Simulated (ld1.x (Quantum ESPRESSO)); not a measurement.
# Pseudopotential generation for promethium: TM, PBE

Task: generate the file, and judge it by its errors in other configurations, its logarithmic derivatives, its ghosts and its cutoff.

The numbers are computed with ld1.x (Quantum ESPRESSO) 7.5 (PBE, scalar-relativistic, spin-unpolarised reference atom).

## Step 1: The atom and the settings

Typed settings, in words:

| Property | Result |
| --- | --- |
| element | promethium (Pm, Z = 61) |
| type | norm-conserving Troullier–Martins (Kleinman–Bylander form) |
| frozen core | [Kr] 4d10 |
| valence charge | 15 |
| reference configuration | 4f5 5s2 5p6 5d0 6s1 6p0 (charge +1) |
| partial waves | 5p (bound): rc 2.10 bohr; 5d (bound, empty): rc 3.85 bohr; 4f (bound): rc 1.20 bohr; 5s (bound): rc 2.05 bohr |
| occupied shells without a wave | 6s |
| local potential | the s channel |
| core correction | Bessel-smoothed model core inside 1.00 bohr |

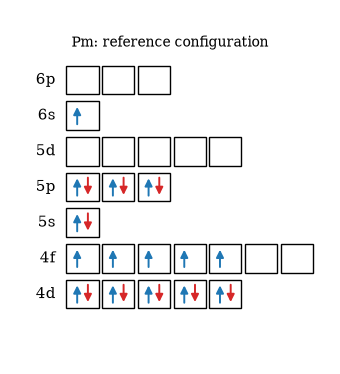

The outer shells as boxes. The arrows follow Hund's rule for the drawing; the calculation itself is spin-unpolarised.

The nodes and maxima of the atom's own shells, from an earlier all-electron run, set the scale for the radii.

All-electron outer shells of the reference configuration (PBE, scalar-relativistic, ld1.x):

| shell | level (eV) | outermost node (bohr) | outermost maximum (bohr) |
| --- | --- | --- | --- |
| 4p | -242.68 | 0.31 | 0.58 |
| 4d | -128.75 | 0.29 | 0.60 |
| 5s | -47.94 | 0.70 | 1.29 |
| 5p | -28.72 | 0.75 | 1.46 |
| 6s | -8.31 | 1.73 | 3.50 |
| 4f | -8.15 | – | 0.64 |
| 5d | -7.27 | 0.86 | 2.12 |
| 6p | -5.27 | 2.06 | 4.43 |

## Step 2: The generation run

File Pm.in:

```
 &input
   title='Pm', zed=61., rel=1, dft='PBE', iswitch=3,
   config='[Xe] 4f5 5d0 6s1 6p0',
   nld=4, rlderiv=4.20, eminld=-6.0, emaxld=5.0, deld=0.02
 /
 &inputp
   pseudotype=2, tm=.true., lloc=0,
   nlcc=.true., new_core_ps=.true., rcore=1.00,
   file_pseudopw='Pm.UPF', file_wfcaegen='ae.wfc', file_wfcncgen='nc.wfc', file_beta='beta', file_chi='chi'
 /
4
5P  2  1   6.00   0.00  2.10  2.10  0.0
5D  3  2   0.00   0.00  3.85  3.85  0.0
4F  4  3   5.00   0.00  1.20  1.20  0.0
5S  1  0   2.00   0.00  2.05  2.05  0.0
 &test
   configts(1)='4f5 5s2 5p6 5d0 6s1 6p0'
 /
```

On the command line:

```bash
$ ld1.x < Pm.in > Pm.out
```

What the program wrote to Pm.out (without the banner and most projector matrices):

```text
     Program LD1 v.7.5
     --------------------------- All-electron run ----------------------------

     Pm
     scalar relativistic calculation

     atomic number is 61.00
     dft =PBE   lsd =0 sic =0 latt =0  beta=0.20 tr2=1.0E-14
     Exchange-correlation= PBE
                           (   1   4   3   4   0   0   0)
     mesh =1259 r(mesh) = 100.89962 a.u. xmin = -7.00 dx = 0.01250
     1 Ry =  13.60569312 eV, c = 137.03599908

     n l     nl                  e(Ry)          e(Ha)          e(eV)
     1 0     1S 1( 2.00)     -3309.6840     -1654.8420    -45030.5453
     2 0     2S 1( 2.00)      -538.4790      -269.2395     -7326.3800
     2 1     2P 1( 6.00)      -480.8968      -240.4484     -6542.9344
     3 0     3S 1( 2.00)      -117.7664       -58.8832     -1602.2938
     3 1     3P 1( 6.00)       -99.6886       -49.8443     -1356.3324
     4 0     4S 1( 2.00)       -23.7674       -11.8837      -323.3713
     4 1     4P 1( 6.00)       -17.8366        -8.9183      -242.6796
     3 2     3D 1(10.00)       -74.9233       -37.4616     -1019.3833
     5 0     5S 1( 2.00)        -3.5234        -1.7617       -47.9386
     5 1     5P 1( 6.00)        -2.1111        -1.0556       -28.7232
     4 2     4D 1(10.00)        -9.4629        -4.7314      -128.7487
     4 3     4F 1( 5.00)        -0.5992        -0.2996        -8.1520
     5 2     5D 1( 0.00)        -0.5340        -0.2670        -7.2648
     6 0     6S 1( 1.00)        -0.6108        -0.3054        -8.3102
     6 1     6P 1( 0.00)        -0.3876        -0.1938        -5.2742

     final scf error:  2.8E-15 reached in  27 iterations

     Etot =  -20040.707645 Ry,  -10020.353822 Ha, -272667.718180 eV

     Ekin =   21376.891598 Ry,   10688.445799 Ha,  290847.427004 eV
     Encl =  -48704.324645 Ry,  -24352.162323 Ha, -662656.094886 eV
     Eh   =    7743.713317 Ry,    3871.856658 Ha,  105358.587020 eV
     Exc  =    -456.987914 Ry,    -228.493957 Ha,   -6217.637318 eV

     normalization and overlap integrals

     s(1S/1S) =  1.000000  <r> =   0.0232  <r2> =    0.0007  r(max) =   0.0148
     s(2S/2S) =  1.000000  <r> =   0.0990  <r2> =    0.0116  r(max) =   0.0843
     s(2P/2P) =  1.000000  <r> =   0.0871  <r2> =    0.0093  r(max) =   0.0673
     s(3S/3S) =  1.000000  <r> =   0.2605  <r2> =    0.0775  r(max) =   0.2379
     s(3P/3P) =  1.000000  <r> =   0.2588  <r2> =    0.0776  r(max) =   0.2350
     s(4S/4S) =  1.000000  <r> =   0.5929  <r2> =    0.3966  r(max) =   0.5497
     s(4P/4P) =  1.000000  <r> =   0.6278  <r2> =    0.4482  r(max) =   0.5779
     s(3D/3D) =  1.000000  <r> =   0.2362  <r2> =    0.0657  r(max) =   0.1924
     s(5S/5S) =  1.000000  <r> =   1.4402  <r2> =    2.3333  r(max) =   1.2861
     s(5P/5P) =  1.000000  <r> =   1.6891  <r2> =    3.2414  r(max) =   1.4574
     s(4D/4D) =  1.000000  <r> =   0.6883  <r2> =    0.5499  r(max) =   0.6000
     s(4F/4F) =  1.000000  <r> =   1.0520  <r2> =    1.5346  r(max) =   0.6387
     s(5D/5D) =  1.000000  <r> =   2.8483  <r2> =    9.6940  r(max) =   2.1204
     s(6S/6S) =  1.000000  <r> =   3.9636  <r2> =   17.6479  r(max) =   3.4960
     s(6P/6P) =  1.000000  <r> =   5.0453  <r2> =   28.5926  r(max) =   4.4332

     ------------------------ End of All-electron run ------------------------

     --------------------- Generating NC pseudopotential ---------------------

      Generating local pot.: lloc=0, matching radius rcloc =   2.0500

      Computing core charge for nlcc:

       r > 1.00 : true rho core
      Core charge pseudized with two Bessel functions
      Integrated core pseudo-charge :  23.12

      Wfc   5P  rcut= 2.094  Using Troullier-Martins method

      Wfc   5D  rcut= 3.816  Using Troullier-Martins method

      Wfc   4F  rcut= 1.208  Using Troullier-Martins method

     ------------------- End of pseudopotential generation -------------------

     [... the all-electron block is printed once more ...]


     Computing logarithmic derivative in   4.19082

       Warning: n=4, l=3 expected 0 nodes, found 1
       Setting wfc to zero for this iteration
       (This warning will only be printed once per wavefunction)

     Computing logarithmic derivative in   4.19082
     Computing the partial wave expansion
       no projector for channel:   0
     R is outside the sphere for l=    1 j= 0.00
     R is outside the sphere for l=    2 j= 0.00
     R is outside the sphere for l=    3 j= 0.00

     ---------------------- Testing the pseudopotential ----------------------

     Pm
     scalar relativistic calculation

     atomic number is 61.00   valence charge is 15.00
     dft =PBE   lsd =0 sic =0 latt =0  beta=0.20 tr2=1.0E-14
     mesh =1259 r(mesh) = 100.89962 xmin = -7.00 dx = 0.01250

     n l     nl             e AE (Ry)        e PS (Ry)    De AE-PS (Ry)
     4 3     4F   1( 5.00)       -0.59916       -0.59913       -0.00004
     1 0     5S   1( 2.00)       -3.52342       -3.52343        0.00000
     2 1     5P   1( 6.00)       -2.11112       -2.11112        0.00001
     3 2     5D   1( 0.00)       -0.53395       -0.53395        0.00000
     2 0     6S   1( 1.00)       -0.61079       -0.64896        0.03817  !
     3 1     6P   1( 0.00)       -0.38764       -0.38948        0.00183

     eps = 5.0E-15  iter = 15

     Etot =  -20040.707645 Ry,  -10020.353822 Ha, -272667.718180 eV
     Etotps =  -206.326439 Ry,    -103.163220 Ha,   -2807.214218 eV

     Ekin =     136.813713 Ry,      68.406857 Ha,    1861.445395 eV
     Encl =    -262.782251 Ry,    -131.391125 Ha,   -3575.334660 eV
     Ehrt =     116.966341 Ry,      58.483170 Ha,    1591.408135 eV
     Ecxc =     -92.867361 Ry,     -46.433681 Ha,   -1263.524817 eV
     (Ecc =     -68.821685 Ry,     -34.410843 Ha,    -936.366729 eV)
     Epseu=    -104.456881 Ry,     -52.228441 Ha,   -1421.208272 eV

     ---------------------- End of pseudopotential test ----------------------
```

Wall time 2.3 s (1 thread of Neoverse-V1, shared host). This counts the later configuration tests of the new file too.

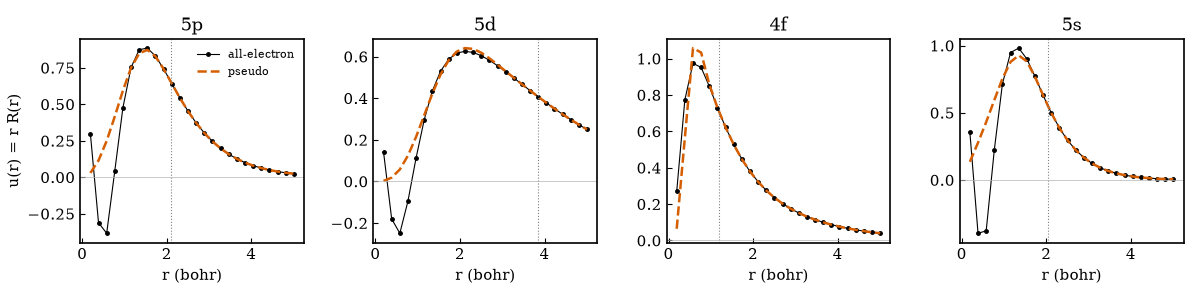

All-electron and pseudo partial waves (5p, 5d, 4f, 5s), with the matching radii dotted. The curves join 26 sampled radii, too few to resolve the innermost nodes.

(Part 1 of 2 ends here.)
